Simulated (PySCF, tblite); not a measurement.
# C5H8N2, a complex of two parts: infrared bands, interaction energy, NMR shifts and electronic excitations, part 2 of 3

tblite 0.8.0 and PySCF 2.14.0. Atoms count from 0, parts from 1. Earlier steps stand in the parts before.

## 5. Shielding tensors: PBE0/pcSseg-1

What the job is given:

```
{"job": {"kind": "nmr", "xc": "PBE0", "basis": "pcSseg-1"}, "charge": 0, "multiplicity": 1, "parts": [{"atoms": "0-3", "charge": 0, "multiplicity": 1}, {"atoms": "4-14", "charge": 0, "multiplicity": 1}]}
N     -0.423097     0.457203     0.856688
H      0.576605     0.608420     0.928938
H     -0.597494    -0.510555     1.102232
H     -0.669425     0.564783    -0.124415
C     -2.727268     1.167047    -4.421098
C     -3.097315     1.735259    -3.212194
C     -2.317341     1.471996    -2.096534
N     -1.238670     0.706348    -2.131885
C     -0.888013     0.169191    -3.288129
C     -1.596656     0.366294    -4.463119
H     -3.307963     1.343032    -5.315489
H     -3.969652     2.365653    -3.134433
H     -2.558856     1.888501    -1.127558
H      0.002499    -0.446180    -3.266880
H     -1.272770    -0.093824    -5.383908
```

With the program's defaults for keys left out, this is: GIAO PBE0/pcSseg-1 NMR shielding, non-relativistic, gas phase.

The log of the run:

```text
coarse grid: 12520 points
cycle   1  E = -304.3547638478  dE =  9.983e-01  |g| = 4.671e-01  |ddm| = 3.475e+00
cycle   2  E = -304.3419162848  dE =  1.285e-02  |g| = 5.494e-01  |ddm| = 8.694e-01
cycle   3  E = -304.4065025483  dE = -6.459e-02  |g| = 4.692e-02  |ddm| = 4.341e-01
cycle   4  E = -304.4067991553  dE = -2.966e-04  |g| = 2.807e-02  |ddm| = 4.354e-02
cycle   5  E = -304.4069522913  dE = -1.531e-04  |g| = 9.654e-03  |ddm| = 2.945e-02
cycle   6  E = -304.4069725321  dE = -2.024e-05  |g| = 3.328e-03  |ddm| = 1.170e-02
cycle   7  E = -304.4069753273  dE = -2.795e-06  |g| = 5.555e-04  |ddm| = 3.205e-03
final grid: 121000 points
cycle   8  E = -304.4429598934  dE = -3.067e-05  |g| = 8.439e-03  |ddm| = 3.242e-02
cycle   9  E = -304.4429553713  dE =  4.522e-06  |g| = 9.806e-03  |ddm| = 1.490e-02
cycle  10  E = -304.4429763178  dE = -2.095e-05  |g| = 1.175e-03  |ddm| = 7.776e-03
cycle  11  E = -304.4429766254  dE = -3.076e-07  |g| = 3.929e-04  |ddm| = 1.290e-03
cycle  12  E = -304.4429766598  dE = -3.436e-08  |g| = 1.108e-04  |ddm| = 3.985e-04
cycle  13  E = -304.4429766625  dE = -2.734e-09  |g| = 2.308e-05  |ddm| = 1.056e-04
cycle  14  E = -304.4429766626  dE = -1.241e-10  |g| = 3.540e-06  |ddm| = 2.249e-05
converged SCF energy = -304.4429766626

GIAO shielding tensors (ppm)
atom      isotropic    diamagn.    paramagn.     s11        s22        s33       span
  0 N      267.568     316.798     -49.230    225.685    288.052    288.966     63.281
  1 H       31.950      33.738      -1.787     26.180     27.157     42.514     16.333
  2 H       32.055      33.785      -1.730     26.352     27.450     42.365     16.013
  3 H       28.151      34.171      -6.020     17.893     21.646     44.915     27.022
  4 C       44.469     250.545    -206.076    -72.219     22.654    182.973    255.192
  5 C       57.600     258.013    -200.413    -57.118     51.383    178.535    235.653
  6 C       30.687     250.804    -220.116    -81.702     21.962    151.802    233.504
  7 N      -83.480     328.748    -412.229   -377.156   -171.329    298.044    675.201
  8 C       32.174     249.576    -217.402    -78.814     25.614    149.723    228.537
  9 C       57.969     258.744    -200.774    -56.616     52.321    178.203    234.819
 10 H       23.726      25.019      -1.292     20.646     23.622     26.910      6.264
 11 H       24.156      28.107      -3.951     21.368     23.649     27.450      6.082
 12 H       22.570      32.779     -10.209     17.917     21.770     28.023     10.106
 13 H       22.816      33.816     -11.001     18.609     22.611     27.226      8.617
 14 H       24.241      28.367      -4.126     21.566     23.705     27.451      5.885

== part 1 alone, relaxed ==
coarse grid: 2928 points
cycle   1  E = -56.4475746115  dE = -8.277e-02  |g| = 3.715e-01  |ddm| = 1.418e+00
cycle   2  E = -56.4339321888  dE =  1.364e-02  |g| = 4.575e-01  |ddm| = 4.923e-01
cycle   3  E = -56.4772611975  dE = -4.333e-02  |g| = 1.785e-02  |ddm| = 2.704e-01
cycle   4  E = -56.4773188360  dE = -5.764e-05  |g| = 2.256e-03  |ddm| = 1.090e-02
cycle   5  E = -56.4773197455  dE = -9.095e-07  |g| = 1.506e-04  |ddm| = 1.336e-03
final grid: 27112 points
cycle   6  E = -56.4792328863  dE = -4.709e-06  |g| = 5.628e-03  |ddm| = 7.783e-03
cycle   7  E = -56.4792290376  dE =  3.849e-06  |g| = 7.192e-03  |ddm| = 7.064e-03
cycle   8  E = -56.4792392983  dE = -1.026e-05  |g| = 5.850e-05  |ddm| = 3.923e-03
cycle   9  E = -56.4792392992  dE = -9.082e-10  |g| = 1.474e-05  |ddm| = 5.274e-05
converged SCF energy = -56.4792392992

GIAO shielding tensors (ppm)
atom      isotropic    diamagn.    paramagn.     s11        s22        s33       span
  0 N      267.723     312.441     -44.718    227.785    287.674    287.709     59.924
  1 H       31.719      30.796       0.923     25.920     26.718     42.520     16.600
  2 H       31.714      30.790       0.924     25.918     26.712     42.513     16.595
  3 H       31.718      30.795       0.923     25.919     26.715     42.518     16.598

== part 2 alone, relaxed ==
coarse grid: 9592 points
cycle   1  E = -247.8986032007  dE =  1.073e+00  |g| = 2.975e-01  |ddm| = 3.160e+00
cycle   2  E = -247.8974793917  dE =  1.124e-03  |g| = 3.341e-01  |ddm| = 7.506e-01
cycle   3  E = -247.9224843528  dE = -2.500e-02  |g| = 6.706e-02  |ddm| = 3.612e-01
cycle   4  E = -247.9231643981  dE = -6.800e-04  |g| = 3.307e-02  |ddm| = 6.332e-02
cycle   5  E = -247.9234125785  dE = -2.482e-04  |g| = 8.625e-03  |ddm| = 3.945e-02
cycle   6  E = -247.9234310668  dE = -1.849e-05  |g| = 3.257e-03  |ddm| = 1.116e-02
cycle   7  E = -247.9234337357  dE = -2.669e-06  |g| = 2.672e-04  |ddm| = 2.690e-03
final grid: 93896 points
cycle   8  E = -247.9569558622  dE = -2.654e-05  |g| = 6.129e-03  |ddm| = 3.148e-02
cycle   9  E = -247.9569549564  dE =  9.058e-07  |g| = 6.620e-03  |ddm| = 1.308e-02
cycle  10  E = -247.9569654214  dE = -1.047e-05  |g| = 1.183e-03  |ddm| = 6.763e-03
cycle  11  E = -247.9569657371  dE = -3.156e-07  |g| = 3.072e-04  |ddm| = 1.266e-03
cycle  12  E = -247.9569657589  dE = -2.184e-08  |g| = 6.210e-05  |ddm| = 3.014e-04
cycle  13  E = -247.9569657596  dE = -6.518e-10  |g| = 2.908e-05  |ddm| = 6.372e-05
converged SCF energy = -247.9569657596

GIAO shielding tensors (ppm)
atom      isotropic    diamagn.    paramagn.     s11        s22        s33       span
  0 C       45.411     252.658    -207.247    -71.296     24.750    182.779    254.075
  1 C       58.429     256.896    -198.467    -56.438     53.489    178.237    234.675
  2 C       30.903     250.308    -219.405    -80.730     25.380    148.060    228.791
  3 N      -94.205     329.590    -423.795   -414.240   -176.857    308.482    722.722
  4 C       30.910     250.307    -219.397    -80.721     25.377    148.073    228.794
  5 C       58.433     256.897    -198.464    -56.439     53.493    178.243    234.682
  6 H       23.788      30.922      -7.134     20.770     23.563     27.031      6.260
  7 H       24.301      31.265      -6.964     21.779     23.525     27.597      5.818
  8 H       22.713      29.557      -6.844     18.885     22.474     26.782      7.896
  9 H       22.715      29.560      -6.845     18.886     22.475     26.784      7.898
 10 H       24.300      31.265      -6.964     21.780     23.524     27.597      5.817
```

It took 48 s on 1 thread of Arm Neoverse N1, shared host; peak memory 0.8 GiB.

The references, computed at this level on geometries of the same kind, shield at (ppm): 1H TMS 31.72, 13C TMS 186.9, 15N NH3 267.7. Their shielding less the atom's gives the shift. The references are single molecules in the gas phase, so shifts against H2O, NH3, PH3, H3PO4 or CFCl3 are not on the usual liquid scales and can be off by tens of ppm.

```
atoms                          environment  σ (ppm)  δ (ppm)
   C6             carbon bonded to C, N, H     30.7    156.2
   C8             carbon bonded to C, N, H     32.2    154.8
   C4              carbon bonded to 2 C, H     44.5    142.5
   C5              carbon bonded to 2 C, H     57.6    129.3
   C9              carbon bonded to 2 C, H     58.0    129.0
  H12  hydrogen on a carbon bonded to C, N    22.57     9.15
  H13  hydrogen on a carbon bonded to C, N    22.82     8.90
  H10   hydrogen on a carbon bonded to 2 C    23.73     7.99
  H11   hydrogen on a carbon bonded to 2 C    24.16     7.56
  H14   hydrogen on a carbon bonded to 2 C    24.24     7.48
   H3               hydrogen on a nitrogen    28.15     3.57
   H1               hydrogen on a nitrogen    31.95    -0.23
   H2               hydrogen on a nitrogen    32.06    -0.34
   N7               nitrogen bonded to 2 C    -83.5    351.2
   N0               nitrogen bonded to 3 H    267.6      0.2
```

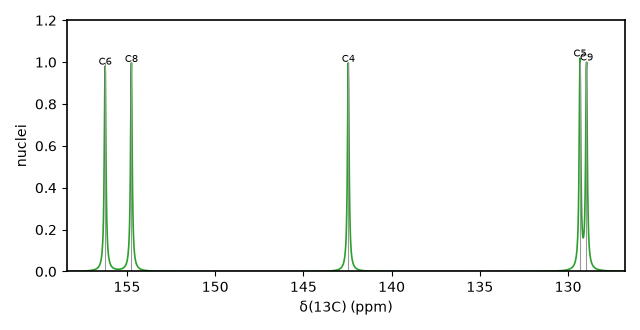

13C lines at the computed shifts, without couplings. Lines are broadened to a width of 0.11 ppm (Lorentzian).

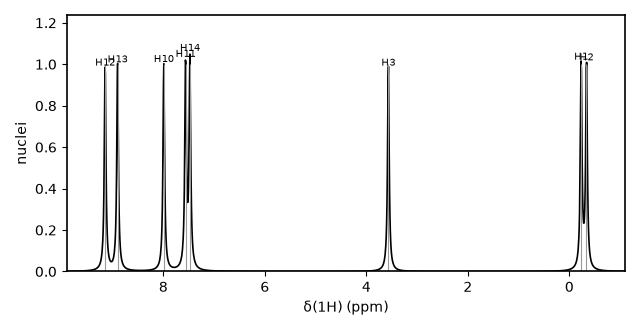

1H lines at the computed shifts, without couplings. Lines are broadened to a width of 0.04 ppm (Lorentzian).

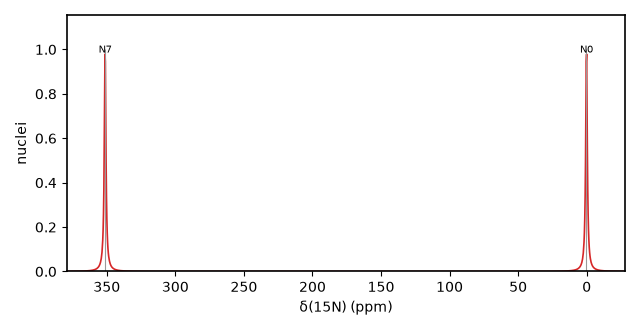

15N lines at the computed shifts, without couplings. Lines are broadened to a width of 1 ppm (Lorentzian).

The run also stored atomic charges by several schemes (e):

| atoms | Mulliken | IAO | Hirshfeld | ESP fit |
| --- | --- | --- | --- | --- |
| N0 | -0.51 | -0.76 | -0.35 | -1.04 |
| C4 | -0.02 | -0.12 | -0.03 | 0.22 |
| C5 | -0.18 | -0.18 | -0.05 | -0.58 |
| C6 | 0.18 | -0.01 | 0.03 | 0.51 |
| N7 | -0.49 | -0.27 | -0.12 | -0.51 |
| C8 | 0.19 | -0.01 | 0.02 | 0.29 |
| C9 | -0.19 | -0.18 | -0.05 | -0.42 |

ESP fit charges:

N0 -1.04; H1 0.33; H2 0.34; H3 0.30; C4 0.22; C5 -0.58; C6 0.51; N7 -0.51; C8 0.29; C9 -0.42; H10 0.09; H11 0.22; H12 0.02; H13 0.06; H14 0.18

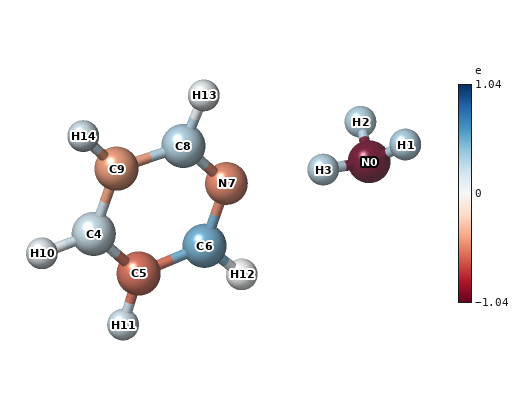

ESP fit charges, as colours on the atoms.

Mayer bond orders: C4–C5 1.43, C5–C6 1.41, C6–N7 1.42, N7–C8 1.46, C8–C9 1.40, C9–C4 1.43.

Ring of atoms C4, C5, C6, N7, C8, C9: NICS(0) -7.3, NICS(1) -11.3, NICS(1)zz -29.0 ppm (means of both faces).

Against the parts alone, each relaxed by itself:

```
atom  σ alone (ppm)  σ in the cluster  shift on binding (ppm)
  N7         -94.20            -83.48                  -10.72
  C8          30.91             32.17                   -1.26
  C4          45.41             44.47                   +0.94
  C5          58.43             57.60                   +0.83
  C9          58.43             57.97                   +0.46
  H3          31.72             28.15                   +3.57
  H2          31.71             32.06                   -0.34
  H1          31.72             31.95                   -0.23
 H11          24.30             24.16                   +0.14
```

## 6. Counterpoise and decomposition: BLYP-D3(BJ)/def2-SVPD

Settings changed since step 5:

```diff
@@ -1,2 +1,2 @@
-{"job": {"kind": "nmr", "xc": "PBE0", "basis": "pcSseg-1"}, "charge": 0, "multiplicity": 1, "parts": [{"atoms": "0-3", "charge": 0, "multiplicity": 1}, {"atoms": "4-14", "charge": 0, "multiplicity": 1}]}
+{"job": {"kind": "inter", "xc": "BLYP", "basis": "def2-SVPD", "disp": "d3bj"}, "charge": 0, "multiplicity": 1, "parts": [{"atoms": "0-3", "charge": 0, "multiplicity": 1}, {"atoms": "4-14", "charge": 0, "multiplicity": 1}]}
 N     -0.423097     0.457203     0.856688
```

Level: BLYP-D3(BJ)/def2-SVPD interaction energy, counterpoise and uncorrected, gas phase.

The log of the run:

```text
part 1, own basis, geometry of the cluster
coarse grid: 2928 points
cycle   1  E = -56.4438996648  dE = -5.747e-02  |g| = 4.594e-01  |ddm| = 1.947e+00
cycle   2  E = -56.2939138280  dE =  1.500e-01  |g| = 9.147e-01  |ddm| = 1.507e+00
cycle   3  E = -56.4927142646  dE = -1.988e-01  |g| = 1.752e-02  |ddm| = 8.854e-01
cycle   4  E = -56.4927928395  dE = -7.857e-05  |g| = 5.391e-03  |ddm| = 2.119e-02
cycle   5  E = -56.4927993823  dE = -6.543e-06  |g| = 7.529e-04  |ddm| = 4.769e-03
final grid: 27112 points
cycle   6  E = -56.4964604580  dE = -7.010e-06  |g| = 5.657e-03  |ddm| = 1.712e-02
cycle   7  E = -56.4964421381  dE =  1.832e-05  |g| = 1.076e-02  |ddm| = 1.618e-02
cycle   8  E = -56.4964673223  dE = -2.518e-05  |g| = 1.986e-04  |ddm| = 1.179e-02
cycle   9  E = -56.4964673313  dE = -8.941e-09  |g| = 1.804e-05  |ddm| = 3.803e-04
cycle  10  E = -56.4964673314  dE = -9.642e-11  |g| = 2.031e-06  |ddm| = 2.967e-05
converged SCF energy = -56.4964673314

part 2, own basis, geometry of the cluster
coarse grid: 9592 points
cycle   1  E = -247.9038701678  dE =  7.905e-01  |g| = 4.293e-01  |ddm| = 9.811e+00
cycle   2  E = -247.8370386842  dE =  6.683e-02  |g| = 6.699e-01  |ddm| = 8.315e+00
cycle   3  E = -247.9540713557  dE = -1.170e-01  |g| = 1.371e-01  |ddm| = 6.021e+00
cycle   4  E = -247.9572820500  dE = -3.211e-03  |g| = 6.344e-02  |ddm| = 7.197e-01
cycle   5  E = -247.9581974269  dE = -9.154e-04  |g| = 1.981e-02  |ddm| = 4.845e-01
cycle   6  E = -247.9582943978  dE = -9.697e-05  |g| = 9.021e-03  |ddm| = 8.933e-02
cycle   7  E = -247.9583165533  dE = -2.216e-05  |g| = 4.128e-04  |ddm| = 2.914e-02
cycle   8  E = -247.9583165772  dE = -2.383e-08  |g| = 3.190e-04  |ddm| = 2.299e-03
final grid: 93896 points
cycle   9  E = -248.0132670481  dE = -4.107e-05  |g| = 7.439e-03  |ddm| = 2.193e-01
cycle  10  E = -248.0132465472  dE =  2.050e-05  |g| = 1.162e-02  |ddm| = 9.196e-02
cycle  11  E = -248.0132809311  dE = -3.438e-05  |g| = 2.437e-03  |ddm| = 6.799e-02
cycle  12  E = -248.0132822790  dE = -1.348e-06  |g| = 4.808e-04  |ddm| = 1.364e-02
cycle  13  E = -248.0132823279  dE = -4.890e-08  |g| = 2.266e-04  |ddm| = 3.334e-03
cycle  14  E = -248.0132823425  dE = -1.467e-08  |g| = 3.596e-05  |ddm| = 5.409e-04
cycle  15  E = -248.0132823428  dE = -3.106e-10  |g| = 9.173e-06  |ddm| = 2.559e-04
converged SCF energy = -248.0132823428

part 1, own basis, relaxed alone
coarse grid: 2928 points
cycle   1  E = -56.4431507039  dE = -5.464e-02  |g| = 4.618e-01  |ddm| = 1.951e+00
cycle   2  E = -56.2927351132  dE =  1.504e-01  |g| = 9.171e-01  |ddm| = 1.484e+00
cycle   3  E = -56.4923634212  dE = -1.996e-01  |g| = 1.755e-02  |ddm| = 8.729e-01
cycle   4  E = -56.4924427258  dE = -7.930e-05  |g| = 5.374e-03  |ddm| = 2.139e-02
cycle   5  E = -56.4924492219  dE = -6.496e-06  |g| = 7.591e-04  |ddm| = 4.762e-03
final grid: 27112 points
cycle   6  E = -56.4963570371  dE = -6.867e-06  |g| = 5.498e-03  |ddm| = 2.870e-02
cycle   7  E = -56.4963398343  dE =  1.720e-05  |g| = 1.044e-02  |ddm| = 1.540e-02
cycle   8  E = -56.4963635098  dE = -2.368e-05  |g| = 1.704e-04  |ddm| = 1.146e-02
cycle   9  E = -56.4963635164  dE = -6.597e-09  |g| = 1.721e-05  |ddm| = 3.406e-04
cycle  10  E = -56.4963635164  dE = -8.603e-11  |g| = 1.902e-06  |ddm| = 2.686e-05
converged SCF energy = -56.4963635164

part 2, own basis, relaxed alone
coarse grid: 9592 points
cycle   1  E = -247.9046444121  dE =  7.932e-01  |g| = 4.290e-01  |ddm| = 9.860e+00
cycle   2  E = -247.8383113825  dE =  6.633e-02  |g| = 6.682e-01  |ddm| = 8.292e+00
cycle   3  E = -247.9548234306  dE = -1.165e-01  |g| = 1.359e-01  |ddm| = 5.989e+00
cycle   4  E = -247.9579674693  dE = -3.144e-03  |g| = 6.328e-02  |ddm| = 7.179e-01
cycle   5  E = -247.9588784606  dE = -9.110e-04  |g| = 1.965e-02  |ddm| = 4.827e-01
cycle   6  E = -247.9589733586  dE = -9.490e-05  |g| = 9.041e-03  |ddm| = 8.918e-02
cycle   7  E = -247.9589956205  dE = -2.226e-05  |g| = 4.075e-04  |ddm| = 2.882e-02
cycle   8  E = -247.9589956442  dE = -2.373e-08  |g| = 3.124e-04  |ddm| = 2.293e-03
final grid: 93896 points
cycle   9  E = -248.0131982060  dE = -5.131e-05  |g| = 6.960e-03  |ddm| = 3.086e-01
cycle  10  E = -248.0131798458  dE =  1.836e-05  |g| = 1.090e-02  |ddm| = 8.687e-02
cycle  11  E = -248.0132098448  dE = -3.000e-05  |g| = 2.650e-03  |ddm| = 6.637e-02
cycle  12  E = -248.0132115250  dE = -1.680e-06  |g| = 4.948e-04  |ddm| = 1.399e-02
cycle  13  E = -248.0132115808  dE = -5.585e-08  |g| = 2.016e-04  |ddm| = 3.259e-03
cycle  14  E = -248.0132115921  dE = -1.125e-08  |g| = 4.487e-05  |ddm| = 4.876e-04
cycle  15  E = -248.0132115925  dE = -4.425e-10  |g| = 1.690e-05  |ddm| = 2.592e-04
converged SCF energy = -248.0132115925

cluster
final grid: 121000 points
cycle   1  E = -304.5140204028  dE = -7.099e-03  |g| = 2.197e-02  |ddm| = 7.377e+00
cycle   2  E = -304.5139213811  dE =  9.902e-05  |g| = 3.076e-02  |ddm| = 2.250e-01
cycle   3  E = -304.5141516794  dE = -2.303e-04  |g| = 7.460e-03  |ddm| = 8.808e-02
cycle   4  E = -304.5141641769  dE = -1.250e-05  |g| = 2.601e-03  |ddm| = 2.606e-02
cycle   5  E = -304.5141659157  dE = -1.739e-06  |g| = 1.187e-03  |ddm| = 9.495e-03
cycle   6  E = -304.5141662524  dE = -3.367e-07  |g| = 3.272e-04  |ddm| = 2.894e-03
cycle   7  E = -304.5141662766  dE = -2.413e-08  |g| = 6.528e-05  |ddm| = 7.982e-04
cycle   8  E = -304.5141662774  dE = -8.355e-10  |g| = 2.602e-05  |ddm| = 2.221e-04
converged SCF energy = -304.5141662774

part 1 in the basis of the cluster
final grid: 121000 points
cycle   1  E = -56.4974332962  dE = -9.683e-04  |g| = 1.580e-03  |ddm| = 3.659e+00
cycle   2  E = -56.4974329278  dE =  3.684e-07  |g| = 2.329e-03  |ddm| = 9.091e-02
cycle   3  E = -56.4974340880  dE = -1.160e-06  |g| = 3.798e-04  |ddm| = 7.201e-03
cycle   4  E = -56.4974341184  dE = -3.040e-08  |g| = 5.598e-05  |ddm| = 1.136e-03
cycle   5  E = -56.4974341192  dE = -7.351e-10  |g| = 6.942e-06  |ddm| = 1.310e-04
converged SCF energy = -56.4974341192

part 2 in the basis of the cluster
final grid: 121000 points
cycle   1  E = -248.0143737641  dE = -1.091e-03  |g| = 2.503e-03  |ddm| = 4.637e+00
cycle   2  E = -248.0143714709  dE =  2.293e-06  |g| = 4.024e-03  |ddm| = 2.566e-02
cycle   3  E = -248.0143747024  dE = -3.231e-06  |g| = 1.511e-03  |ddm| = 1.115e-02
cycle   4  E = -248.0143752465  dE = -5.440e-07  |g| = 3.219e-04  |ddm| = 3.687e-03
cycle   5  E = -248.0143752715  dE = -2.504e-08  |g| = 1.181e-04  |ddm| = 1.144e-03
cycle   6  E = -248.0143752751  dE = -3.581e-09  |g| = 4.627e-05  |ddm| = 4.081e-04
cycle   7  E = -248.0143752756  dE = -5.775e-10  |g| = 4.740e-06  |ddm| = 1.200e-04
converged SCF energy = -248.0143752756

Interaction energy (kcal/mol)
  counterpoise       -3.302
  uncorrected        -4.596
  dispersion part    -1.823
  deformation        -0.110
  binding            -3.412

Decomposition of the uncorrected value (kcal/mol)
  electrostatic      -6.903
  Pauli               8.677
  orbital            -4.546
  dispersion         -1.823

Charge of each part in the cluster: -0.023 0.023
```

Wall time 90 s (1 thread of Arm Neoverse N1, shared host); peak memory 0.59 GiB.

Counterpoise interaction energy: -3.30 kcal/mol.

[end of part 2 of 3]
